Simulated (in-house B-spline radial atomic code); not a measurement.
# Th²⁺: many-body perturbation calculation

System: Th²⁺, core [Rn] 7s2.
Method: relativistic RPA (time-dependent Dirac-Hartree-Fock) and second-order many-body perturbation theory, no-pair Dirac-Coulomb, closed shell, B-spline basis (in-house B-spline radial atomic code).

Results in brief:

- outcome: converged
- hardware: 1 CPU thread, shared host
- wall time: 19 s

Notes:

Caveats: not the ground configuration; RPA unstable for a multipole; RPA puts the weak triplet-like excitations of an outer s2 shell too low.

Input file:
```
basis_form = 2
Z = 90
core_configuration = [Rn] 7s2
rms_radius = 5.7848
mass_number = 232
speed_of_light = 13703.5999084
box_radius = 18.686
lmax = 7
intervals = 63
virtual_cutoff = 202500.0
```

Launched within a batch (the task file carries these settings):
```bash
python <driver script> task.json out
```

The program writes its results to a structured record and prints no log; tables and figures of this report are taken from that record.

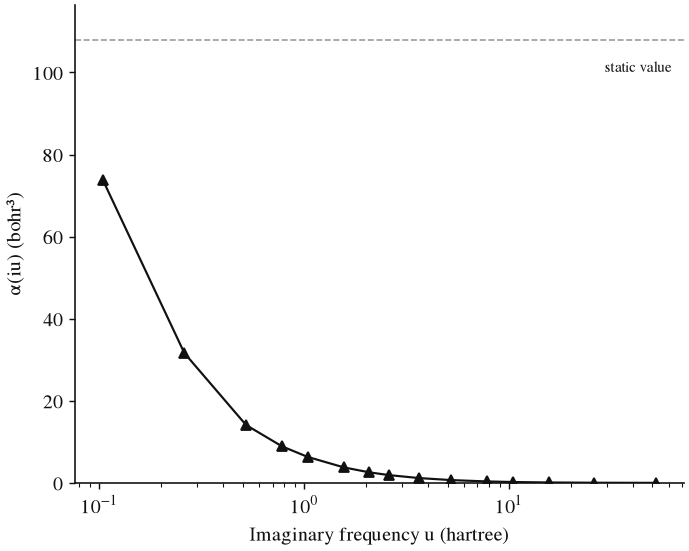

Fig. 1: Dipole polarisability at imaginary frequency of Th²⁺, [Rn] 7s². Relativistic RPA on Dirac–Hartree–Fock, no-pair Dirac–Coulomb, finite nucleus, computed with a B-spline radial code. Speed of light scaled by 100. The static dipole polarisability is 108 bohr³; α(iu) falls to half of it near u = 0.16 hartree. The Casimir–Polder integral gives C₆ = 1460 hartree bohr⁶ for two such species.
